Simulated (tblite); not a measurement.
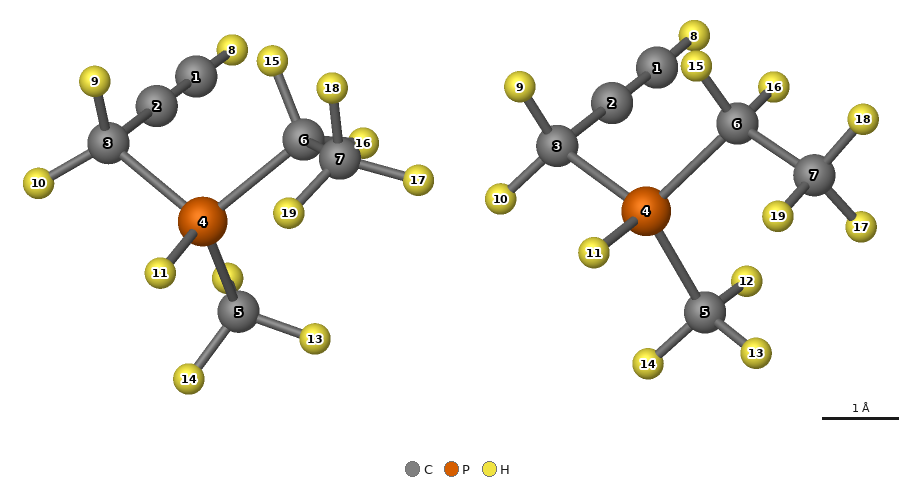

Two geometries of C₆H₁₂P (charge +1), drawn at one scale. One is the start of a relaxation, the other its converged end. The picture is a ball-and-stick view, seen from a free direction.

Method: GFN2-xTB geometry optimisation, gas phase in tblite. 

Which of the two is the end point?

Answer. The right one is the relaxed one. Over 158 geometry steps the energy falls by 47.1 kJ/mol. H18 moves most after the best rigid fit: 1.16 Å. By element the largest moves are H 1.16 Å, C 0.45 Å, P 0.23 Å. Some distances before and after: C2–C3 1.501 → 1.453 Å, P4–H11 1.421 → 1.382 Å, C6–H15 1.128 → 1.095 Å, C5–H14 1.117 → 1.091 Å. Bond angles that change, for instance: C7–C6–H15 104.9° → 110.7°, H17–C7–H19 114.2° → 108.8°, C3–P4–C5 105.2° → 110.2°. Among other motions, groups turn about C6–C7 by about 50°, P4–C6 by about 45°, P4–C5 by about 30°. The run took 1.1 s on 1 thread of Arm Neoverse V1, with other jobs on the host.
